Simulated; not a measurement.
FGeNO2

The calculation's input:

```
crystal:
  periodic: [false, false, false]
  atoms:
    - symbol: F
      position_ang: [0.752794, 1.807308, -3.931170]
    - symbol: Ge
      position_ang: [-0.279901, 0.668559, -3.058483]
    - symbol: "N"
      position_ang: [0.184118, 1.487036, -1.097840]
    - symbol: O
      position_ang: [0.340944, 2.055011, -0.066660]
    - symbol: O
      position_ang: [0.962937, 0.485553, -1.431397]
basis:
  gaussian: {orbitals: def2-TZVPD}
hamiltonian: {xc: {name: PBE0}}
output: {forces: true, orbitals: {seedname: orbitals}}
```

Run with:

```sh
dft run input.yaml --threads 2 --pin off --max-ram 4350MiB --events-out events.jsonl --progress --plain --runs-dir runs
```

Geometry: B3LYP-D3(BJ)/6-311G**.

All numbers below come from isolated molecule in a Gaussian basis; Kohn-Sham density functional theory, functional PBE0.

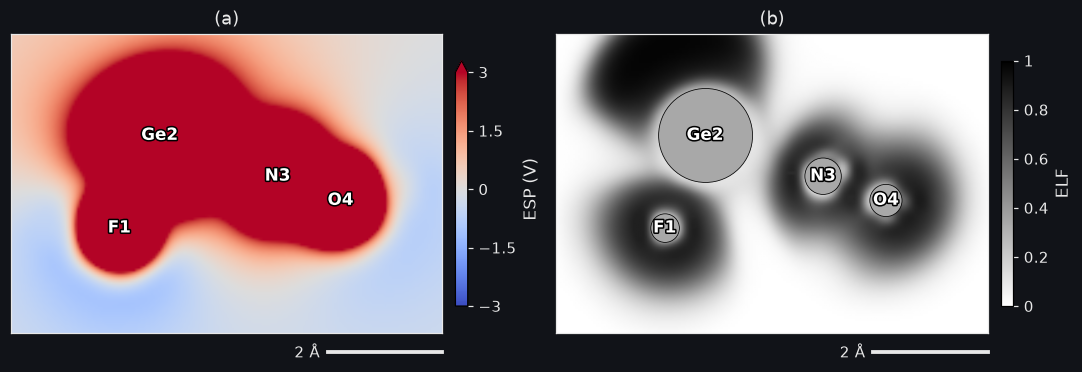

Figure 1. (a) electrostatic potential; (b) electron localisation function on the plane of atoms F1, Ge2 and N3. Grey discs cover the atomic cores in the ELF map.

> What do the fields say about this system?

- Atoms in the plane: F, Ge, N and O.
- N–O (1.19 Å): the ELF peaks at about 0.85 between the atoms (a covalent bond).
- Ge–F (1.77 Å): the ELF peaks at about 0.80 in the valence shell of F, 0.5 Å from its nucleus, and is about 0.25 at the midpoint.
- Ge–N (2.17 Å): the ELF peaks at about 0.80 in the valence shell of N, 0.6 Å from its nucleus, and is about 0.20 at the midpoint.
- The ELF also peaks beside F1 and O4, away from the bonds: lone-pair regions.
- In this plane, outside the dense part of the molecule, the potential is most negative (−1.1 V) near F1.

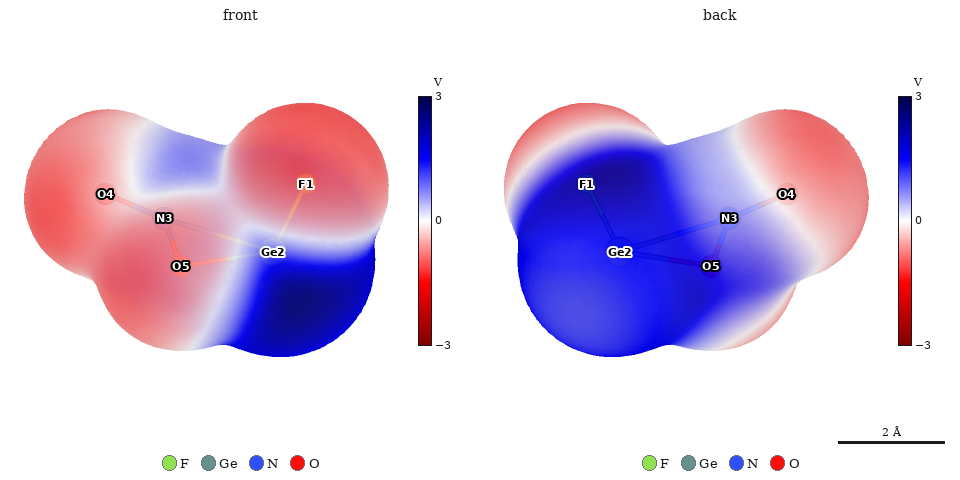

Figure 2. The molecular electrostatic potential painted on the density surface at 0.002 e/bohr³, seen from the front and from behind; red is negative and blue positive.

> Where is the surface potential most negative and most positive?

The most negative region (about −1.0 V) lies over F1 and O4, the most positive (about +2.6 V) over Ge2.

> What dipole moment does the calculation give?

Its dipole moment is 3.27 D.

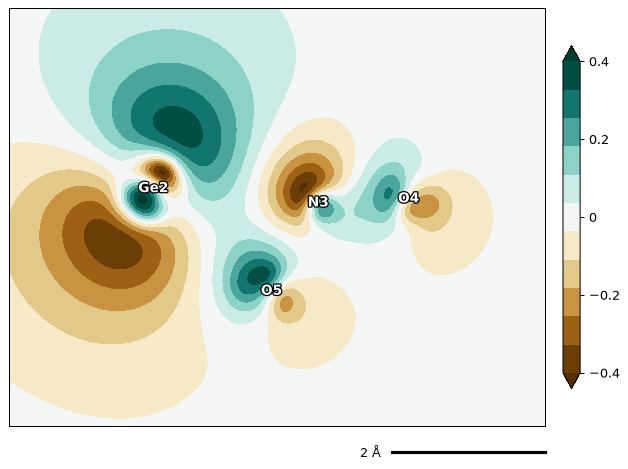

Figure 3. One frontier orbital on the plane of atoms Ge2, N3 and O5 (values in Å⁻³ᐟ²; the overall sign is arbitrary).

> Which orbital is it: HOMO or LUMO?

The LUMO, at −2.53 eV. Its weight (Hirshfeld) is mainly on Ge2 (about 70 %), N3 (about 10 %), O4 (about 5 %) and O5 (about 5 %).

Run time: the run behind this (5 atoms in its input) took 3.9 s of wall time on 2 threads of Intel Xeon 6975P-C (Granite Rapids). The host was shared with other jobs. The program was a development build.
